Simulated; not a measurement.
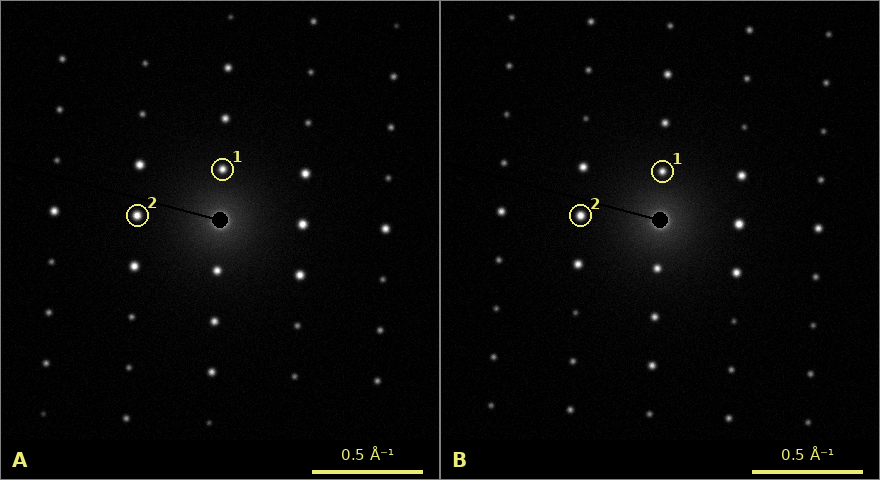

Kinematic electron diffraction patterns (120 kV, B = 0.5 Å², same scale) along [011] of the run's own cell, for the start and the end of one relaxation of CsSO4 with DFT PBE, scalar-relativistic, plane waves, PAW. k mesh 10×10×10. The start is a generated model structure, and the relaxation ends in the nearest stationary point of its symmetry, not necessarily the ground state. Spot 1 is -1 0 0 and spot 2 is 0 -1 1 in both.

Start structure:

```
CELL_PARAMETERS angstrom
0.00000 3.74602 3.74602
3.74602 0.00000 3.74602
3.74602 3.74602 0.00000
ATOMIC_POSITIONS crystal
Cs 0.25000 0.25000 0.25000
S 0.00000 0.00000 0.00000
O 0.62577 0.12269 0.62577
O 0.62577 0.62577 0.12269
O 0.62577 0.62577 0.62577
O 0.12269 0.62577 0.62577
```

Question: Which pattern belongs to the start structure, and which to the relaxed one?

Answer: A is the start: its cell gives d(1) = 4.326 Å, d(2) = 2.649 Å and an angle of 90.0°. B is the relaxed structure, with d(1) = 4.522 Å (+4.5 %), d(2) = 2.769 Å (+4.5 %) and 90.0°.

Question: Name reflections whose intensity changes strongly on relaxation.

Answer: 2 -2 2 goes from 8.4 to 3.2 % of the strongest spot.

Question: Summarise the relaxation behind the change.

Answer: The volume changed by +14.2 % to 20.02 Å³ an atom; with the mean shift removed, the atoms moved by up to 0.35 Å relative to the cell (O most); the space group stayed F-43m (No. 216); the free energy fell by 130 meV an atom. Relaxed cell: a = 5.538 Å, b = 5.538 Å, c = 5.538 Å, α = 60.00°, β = 60.00°, γ = 60.00°.

The PBE cell relaxation behind this (6 atoms in its input) took 3.7 min on one thread of virtual AMD Turin (Zen 5), with a peak memory of 0.61 GiB. Command: `dft run input.yaml --threads 1 --pin off --max-ram 2560MiB --backend cpu --events-out ev --progress --plain --runs-dir out`. The host was shared with other jobs. The program was a development build.
